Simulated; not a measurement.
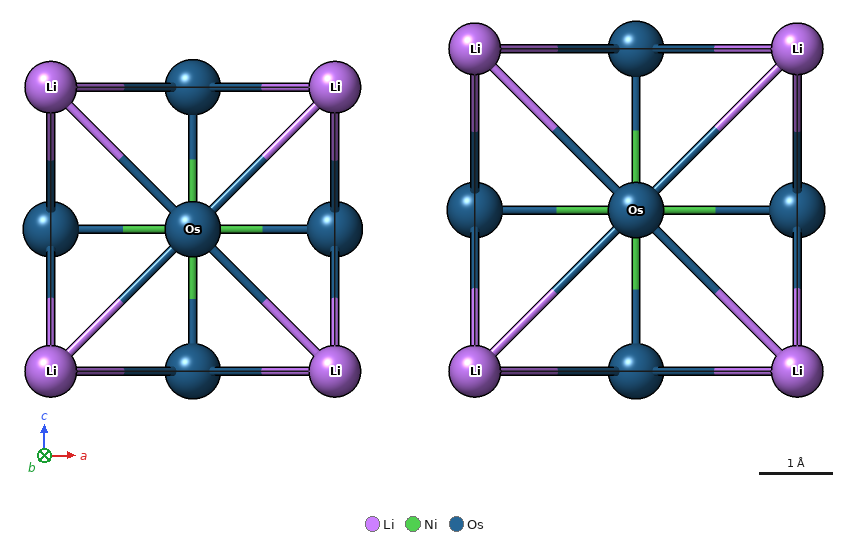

Two geometries of crystalline LiNiOs3 (a generated structure, set up in Pm-3m) (coarse preliminary run), drawn at one scale. One is the start of a relaxation, the other its converged end. A ball-and-stick model of the cell of the calculation, seen along the b axis.

All numbers below come from DFT PBE, scalar-relativistic, plane waves, PAW. Settings: plane-wave cutoff 420 eV; k-point mesh 4 × 4 × 4; occupations gaussian; smearing width 0.1 eV; collinear spin; cell and atoms relaxed; force threshold 0.04 eV/Å; at most 70 steps.

Which of the two is the end point?

The right one is the relaxed one. The atoms keep their places relative to the cell (all moves are under 0.005 Å). The volume changes by +46.2 %, with a = b = c 3.907 → 4.435 Å (+13.5 %). Some distances before and after: Li–Os 2.763 → 3.136 Å, Os–Os 2.763 → 3.136 Å, Ni–Os 1.954 → 2.218 Å. The space group stays Pm-3m (No. 221). After 6 accepted moves (8 points after the start) the energy has fallen by 8.382 eV per cell of the calculation. All forces vanish by symmetry, so only the cell relaxes. The pressure goes from 138.79 to 0.01 GPa. The SCF was repeated twice at an unchanged geometry on a basis and grid sized afresh for the cell, which shifted the energy by 0.167 eV per cell of the calculation at most. The program noted that the starting moments weren't kept. The run may lie on a higher electronic state than the lowest, so the end point isn't shown to be the ground-state structure.

Limits of the set-up: the k-point mesh may be coarse for a cell with partly filled bands.

The PBE cell relaxation behind this (5 atoms in its input) took 70 s on one thread of Arm Neoverse V1, with a peak memory of 0.39 GiB. Launch command: `dft run input.yaml --threads 1 --pin off --max-ram 2560MiB --backend cpu --events-out ev --progress --plain --runs-dir out`. The host was shared, so the time is rough. The program was a development build.
